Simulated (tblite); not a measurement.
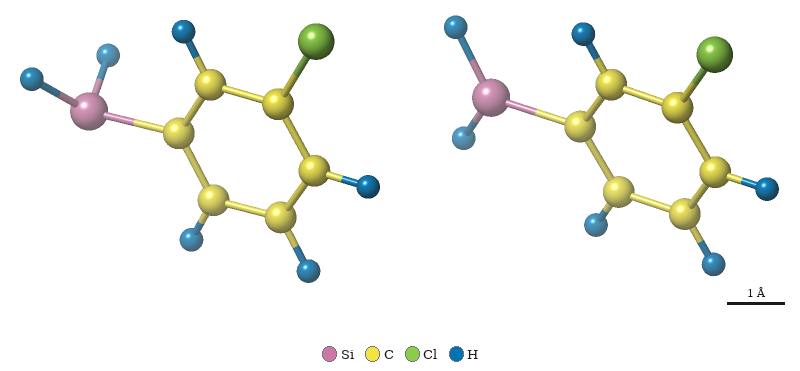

Two geometries of C6H6ClSi (multiplicity 2), drawn at one scale. One is the start of a relaxation, the other its converged end. Style: ball-and-stick. Shown at a tilt.

The calculation used tblite, GFN2-xTB geometry optimisation, gas phase. 

Which one is relaxed?

Answer. The right one is the relaxed one. The atom that moves furthest after the best rigid fit is an H atom (1.67 Å). By element the largest moves are H 1.67 Å, Cl 0.33 Å, Si 0.26 Å, C 0.18 Å. Near-neighbour distances that change, for instance: H–Si 1.479 → 1.448 Å, C–H 1.109 → 1.080 Å, C–C 1.381 → 1.407 Å, C–Cl 1.759 → 1.735 Å. Among the angles between lasting bonds that change: C–Si–H 106.2° → 119.6°, H–Si–H 108.5° → 119.4°, C–Si–H 113.5° → 120.0°. After 68 geometry steps the energy has fallen by 0.405 eV. The run took 0.34 s on 1 thread of AMD EPYC 9R45, on a shared host.
